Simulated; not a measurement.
# Band gap of WS2/WSe2 (heterobilayer) from density functionals to GW, part 2 of 2

Which level of theory is worth its cost for the gap of WS2/WSe2 (heterobilayer)?

Density functionals, hybrids and G0W0, plane waves, PAW. Known limits of the many-body steps: not at the basis limit; coarse mesh for a sheet; no spin-orbit coupling.

So far. Step 3 (PBE+SOC on the 9×9×1 mesh): The gap stands −0.24 eV against PBE. Step 4 (HSE06 on the 9×9×1 mesh): The gap stands +0.41 eV against PBE.

In doubt: masses and optical values from hybrid runs of this build are listed as unsure (step 6), which bears on the screening that GW takes from such a start.

## 5. G0W0@PBE, 9×9×1 mesh, 733 empty bands, screening to 90 eV

Now the one-shot GW correction: screening in the RPA, then the self-energy of the levels asked for.

This step: G0W0 on PBE, plane waves, PAW.

input.yaml

```yaml
crystal:
  lattice:
    - [3.2169147064, 0.0, 0.0]
    - [-1.6084573532, 2.7859298575, 0.0]
    - [0.0, 0.0, 42.2]
  atoms:
    - { symbol: W, position: [0.3333333333, 0.6666666667, 0.4241976863] }
    - { symbol: S, position: [0.6666666667, 0.3333333333, 0.4610237451] }
    - { symbol: S, position: [0.6666666667, 0.3333333333, 0.3873417235] }
    - { symbol: W, position: [0.6666666667, 0.3333333333, 0.5721340865] }
    - { symbol: Se, position: [0.3333333333, 0.6666666667, 0.6126582765] }
    - { symbol: Se, position: [0.3333333333, 0.6666666667, 0.5316312001] }
  periodic: [true, true, false]
kpoints:
  mp_grid: { grid: [9, 9, 1] }
hamiltonian:
  xc: pbe
scf:
  occupations: { method: fixed }
  convergence: { dr2_threshold: 1.0e-10 }
gw:
  n_empty_bands: 733
  ecut_chi: 90.0
  qp_bands: [v2, c2]
  qp_kpoints: band_edges
  screening: { model: contour_deformation }
```

Run with:

```console
$ dft run input.yaml --threads 3 --pin off --max-ram 92160MiB --backend cuda --events-out ev --progress --plain --runs-dir out --devices 1 --max-vram 13GiB  # rebuilt from the run's record
```

Numbers of over 12 decimals in the logs are rounded to 6 here.

Output:

```text
GPUs: using 1 of 1 available (devices: 1).
[...]
GPU FFT provider: cuFFT
GPU libraries: cuBLAS 13.8.2, cuFFT 12.4.0, cuSOLVER 12.3.4
Crystal: 6 atoms, lattice volume = 378.201 Å³
Basis set: ecut = 420 eV, 7521 PW (Γ)
Bands: 44, of which v1, the nominal top of the filled ones, is band 36 counted from 1 (35 counted from 0)
Symmetry: 6 space group operations
[...]
k-points: 12 of 81 (time reversal used)
[...]
1    38     -2.9994   -13.7756    -4.0186   -18.2855  0.7418    -2.5021    -2.5081  root
[...]
11    35     -5.7541   -18.7446     0.3914   -18.1608  0.7428    -5.9471    -5.9465  root
    11    36     -5.0397   -18.3564     0.4444   -17.6855  0.7454    -5.2670    -5.2662  root
    11    37     -4.0613   -15.7870    -3.4910   -19.7193  0.7422    -3.6163    -3.6200  root
    11    38     -3.0608   -15.7576    -3.8050   -19.9776  0.7395    -2.6421    -2.6458  root
[key lines of the parts left out:]
SCF converged after 14 iterations
Free energy (F): -33515.933293 eV
Fermi energy:    -5.039701 eV
```

Elapsed: 1.8 min, on 1 × NVIDIA H100 80GB HBM3 (shared by 6 runs) with 3 threads of AMD EPYC 7R13 (Zen 3), shared host; peak memory 3.7 GiB; 2.8 min of CPU time.

Numbers from this step:

| Item | Value |
| --- | --- |
| bands summed | 769 |
| plane waves in the screening matrix | 791 |
| G0W0 gap on the mesh | 1.646 eV |
| k of the valence top | 0.3333, 0.3333, 0 |
| k of the conduction bottom | 0.3333, 0.3333, 0 |
| starting gap on the mesh | 0.9784 eV |
| least direct G0W0 gap on the computed points | 1.646 eV |

The gap on the mesh goes from 0.98 eV to 1.65 eV, a correction of +0.67 eV. Between the two edge states, bare exchange in place of the xc potential would open the gap by 4.60 eV, and correlation takes back 3.94 eV.

## 6. G0W0@HSE06, 9×9×1 mesh, 340 empty bands, screening to 54 eV

One-shot GW remembers its start. Another functional's orbitals and levels show by how much. Bands and cutoff are not those of the step before, so part of the change comes from them.

This step: G0W0 on HSE06, plane waves, PAW.

input.yaml: that of step 5 with these lines changed.

```diff
@@ -16,9 +16,8 @@
 hamiltonian:
-  xc: pbe
+  xc: hse06
 scf:
   occupations: { method: fixed }
-  convergence: { dr2_threshold: 1.0e-10 }
 gw:
-  n_empty_bands: 733
-  ecut_chi: 90.0
+  n_empty_bands: 340
+  ecut_chi: 54
   qp_bands: [v2, c2]
```

Output:

```text
GPUs: using 1 of 1 available (devices: 1).
[...]
GPU FFT provider: cuFFT
GPU libraries: cuBLAS 13.8.2, cuFFT 12.4.0, cuSOLVER 12.3.4
Crystal: 6 atoms, lattice volume = 378.201 Å³
Basis set: ecut = 420 eV, 7521 PW (Γ)
Bands: 44, of which v1, the nominal top of the filled ones, is band 36 counted from 1 (35 counted from 0)
Symmetry: 6 space group operations
[...]
k-points: 12 of 81 (time reversal used)
[...]
1    37     -2.8194   -13.2222    -3.4684   -17.2255  0.7690    -2.2792    -2.2846  root
     1    38     -2.7204   -13.5059    -3.7315   -17.8003  0.7758    -2.1519    -2.1575  root
[...]
11    35     -6.1705   -18.6077     0.5731   -18.2675  0.7750    -5.9382    -5.9376  root
    11    36     -5.4119   -18.2414     0.6453   -17.8171  0.7761    -5.1914    -5.1909  root
    11    37     -4.0265   -15.6486    -3.0850   -19.3596  0.7747    -3.3950    -3.4006  root
    11    38     -2.9105   -15.5787    -3.3916   -19.5335  0.7717    -2.3424    -2.3473  root
[key lines of the parts left out:]
Free energy (F): -33521.942217 eV
Fermi energy:    -5.411872 eV
```

The job ended after 2.4 min (1 × NVIDIA H100 80GB HBM3 (shared by 6 runs) with 3 threads; peak memory 3.2 GiB).

This step gave:

```
bands summed                                 : 376
plane waves in the screening matrix          : 297
G0W0 gap on the mesh                         : 1.790 eV
k of the valence top                         : 0.3333, 0.3333, 0
k of the conduction bottom                   : 0.3333, 0.3333, 0
starting gap on the mesh                     : 1.385 eV
least direct G0W0 gap on the computed points : 1.790 eV
```

Against the run with 9×9×1 mesh, 733 empty bands, screening to 90 eV on PBE, the gap moves by +0.14 eV, while the start moved by +0.41 eV.

## 7. The ladder

Times are wall times on 1 × NVIDIA H100 80GB HBM3 (shared by 6 runs) with 3 threads of AMD EPYC 7R13 (Zen 3), shared host, good to a factor of about two. G0W0 rows are gaps on the mesh, lowered by the amount that the mesh misses the start's edges, a rough step that assumes the same correction there, and left as they are where G0W0 moved an edge. Each GW time includes its own self-consistent start, and the row with a band path holds that path's cost.

```tsv
level	mesh	empty bands, cutoff	gap (eV)	least direct gap (eV)	time
PBE	9×9×1	-	0.98	0.98	9.9 s
PBE+SOC	9×9×1	-	0.73	0.73	13 s
HSE06	9×9×1	-	1.39	1.39	51 s
G0W0@PBE	9×9×1	733, 90 eV	1.65	-	1.8 min
G0W0@HSE06	9×9×1	340, 54 eV	1.79	-	2.4 min
```

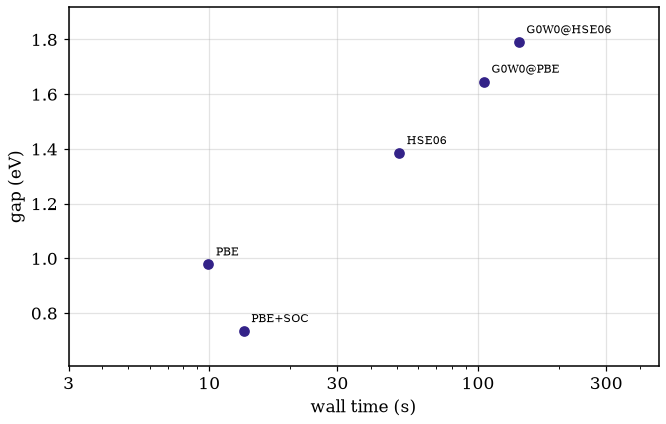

Gap against wall time for each level.

## 8. Results

```yaml
pbe: 0.98 eV
pbe_soc: 0.73 eV
hse06: 1.39 eV
g0w0_pbe: 1.65 eV (769 bands)
g0w0_hse06: 1.79 eV (376 bands)
how_g0w0_is_read: gap on the mesh, lowered by the amount that the mesh misses the start's edges, a rough step that assumes the same correction there
known_limits: not at the basis limit; coarse mesh for a sheet; no spin-orbit coupling
```

No functional comes within 0.25 eV of G0W0@PBE. Of the functionals, HSE06 lies nearest G0W0@PBE (−0.26 eV), at 0.48 times its time. The G0W0 values span 0.14 eV over their starting points, which themselves span 0.41 eV; the highest and lowest are at different counts of bands, so the spread is not like for like. Spin-orbit coupling changes the PBE gap by −0.24 eV; only rows marked SOC hold it. The G0W0 rows differ in bands and cutoff, so their differences hold a basis part of either sign. Bands and cutoff are finite, so the gap is not at the basis limit. The miss can reach some tenths of an eV and take either sign; the mesh is an error of its own. The mesh in the plane is coarse for a sheet; gap and any exciton binding can still move on denser ones.

[Paths, hosts, dates, memory and timing lines, banners, echoed tables and standing remarks are left out of the program output.]

[Logs are printed without paths, hosts, clocks, repeated set-up lines and the standing remarks that a program may print on its own settings, such as how far it seeks lower states.]

[Runs of the session that timed out or met a known fault of the program may be left out.]

[Cells called generated may have been cut or substituted from an entry of the Crystallography Open Database or the Materials Project.]

[Hosts, paths, dates, database ids (printed as entryN), source tags and the programs' standing remarks are cut or masked in the printed files.]
